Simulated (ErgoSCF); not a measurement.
# [NH2]− (SMILES [NH2-]): UBP86/6-311++G(d,p)

Aim: the energy difference between two shapes of [NH2]− at UBP86/6-311++G**, from 2 runs. 

Program for the calculation: ErgoSCF 3.8.

10 further runs of the same task are left out: 2 that didn't finish, 8 set aside as unsound or not needed.

## Step 1: The molecule

The species is [NH2]− (3 atoms), meant as a singlet with charge -1. As SMILES, `[NH2-]`. The shape is that of a PBE0-D4/def2-TZVPD optimisation.

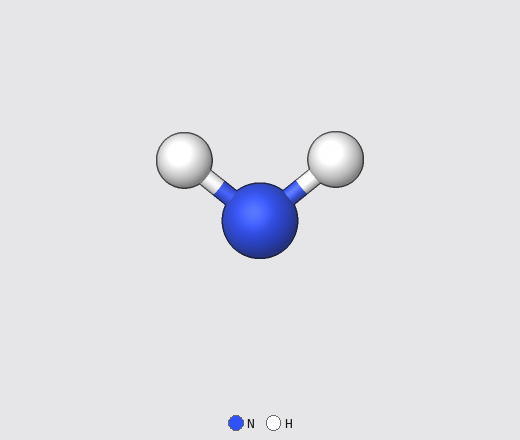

The structure, seen from a chosen angle (nitrogen blue, hydrogen white).

## Step 2: The energy at UBP86/6-311++G(d,p)

Input file ergo.in:

```
set_nthreads(1)
molecule_inline
N      0.64666428    -0.38361440     0.31879680
H      0.23716063     1.51404857     0.29479728
H     -0.88382491    -1.13043417    -0.61359407
EOF
basis = "6-311++Gss"
tmpdir = "."
scf.force_unrestricted = 1
scf.max_number_of_iterations = 80
scf.output_mulliken_pop = 1
scf.use_diagonalization = 1
charge = -1
scf.starting_guess_disturbance = 0.05
run "BP86"
```

Command:

```sh
$ ergo ergo.in
```

Standard output (excerpt; [...] marks lines left out):

```text
[...]
INDF Weighted mixed functional:
[...]
INSC Energy   1 =        -24.20949392140
[...]
INDE E_LUMO =          0.14537464172
[...]
INSC Energy  14 =        -55.92811121271  ( diff     -0.000000000009770 )
[...]
RESC CONVERGED after  14 iterations.
RESC FINAL ENERGY:        -55.92811121271
RESC FINAL <S2> =          0.00000000000
[...]
INSC SCF: dipole_moment_x [atomic units] =      -1.08881335
INSC SCF: dipole_moment_y [atomic units] =       0.64592844
INSC SCF: dipole_moment_z [atomic units] =      -0.53679280
[...]
```

It took 1.5 s on 1 thread of Arm Neoverse V1, shared host; peak memory 0.26 GiB.

## Step 3: The distorted shape, same level

Input file input.ego:

```
# single point, H2N
set_nthreads("env")
molecule_inline
N  0.69369389 -0.43892291 0.36709631
H  0.16527167 1.63627606 0.29654716
H  -0.91413801 -1.00677616 -0.58295216
EOF
scf.use_diagonalization = 1
tmpdir = "."
charge = -1
basis = "6-311++Gss"
scf.starting_guess_disturbance = 0.05
scf.max_number_of_iterations = 80
scf.output_mulliken_pop = 1
scf.force_unrestricted = 1
run "BP86"
```

Command:

```sh
$ ergo input.ego
```

Standard output (excerpt; [...] marks lines left out):

```text
[...]
INDF Weighted mixed functional:
[...]
INSC Energy   1 =        -24.06982321262
[...]
INDE E_LUMO =          0.14379934371
[...]
INSC Energy  15 =        -55.92304381890  ( diff     -0.000000000006075 )
[...]
RESC CONVERGED after  15 iterations.
RESC FINAL ENERGY:        -55.92304381890
RESC FINAL <S2> =          0.00000000000
[...]
INSC SCF: dipole_moment_x [atomic units] =      -1.09152565
INSC SCF: dipole_moment_y [atomic units] =       0.59659609
INSC SCF: dipole_moment_z [atomic units] =      -0.57032302
[...]
```

It took 1.6 s on 1 thread of Arm Neoverse V1, shared host; peak memory 0.26 GiB.

## Step 4: Summary of results

Level: UBP86/6-311++G**.

```
                              quantity         value
             first shape: total energy  -55.92811 Eh
         distorted shape: total energy  -55.92304 Eh
energy change with the atoms displaced      0.138 eV
```

What this shows: With the atoms displaced the energy rises by 0.14 eV (3.2 kcal/mol). The first shape isn't relaxed at this level, so the change isn't measured from a minimum. Mulliken charges (first shape) run from -1.18 on N1 to +0.09 on H2; in a basis this large or diffuse they mean little. Mulliken charges (distorted shape) run from -1.11 on N1 to +0.08 on H3; in a basis this large or diffuse they mean little.
